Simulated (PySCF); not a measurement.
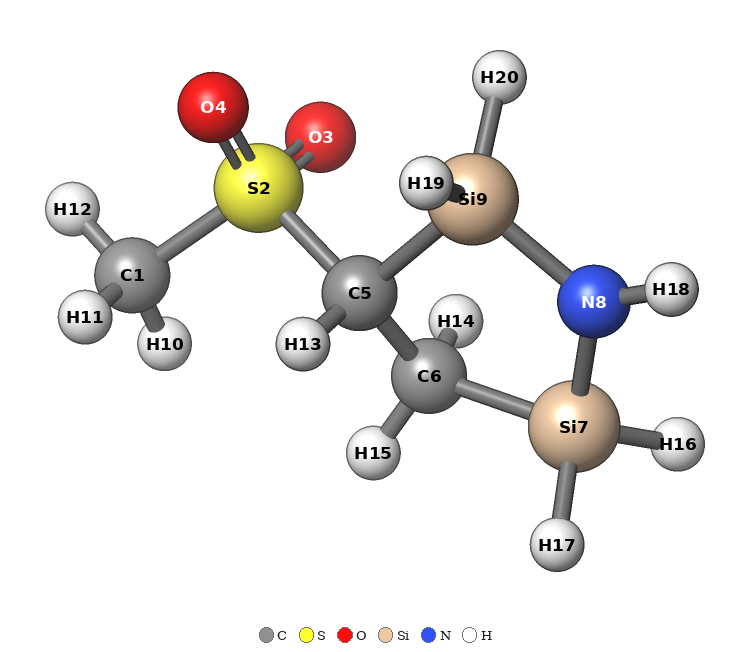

Computed geometry: PBE0-D3(BJ)/def2-SVP optimisation. No frequency run is at hand to confirm it as a minimum. Level of theory: delta-SCF UKS SCAN, pcX-2 on the ionised atom, pcseg-1 elsewhere, spin-free X2C (PySCF 2.14.0).

Give the core-electron binding energies (to vacuum; p and d levels without spin–orbit splitting) of C1 1s, S2 1s, S2 2p, O3 1s, O4 1s, C5 1s, C6 1s, Si7 1s, Si7 2p, N8 1s, Si9 1s, Si9 2p.

```csv
atom,level,binding energy (eV)
C1,1s,291.5
S2,1s,2482.3
S2,2p,173.9
O3,1s,537.2
O4,1s,537.2
C5,1s,290.9
C6,1s,290.6
Si7,1s,1846.8
Si7,2p,107.2
N8,1s,404.2
Si9,1s,1846.9
Si9,2p,107.2
```

Cost: the PySCF run behind this (20 atoms in its input) took 3.6 min (wall time) on one thread of Arm Neoverse V2, with a peak memory of 0.75 GiB. The host was shared, so the time is rough.
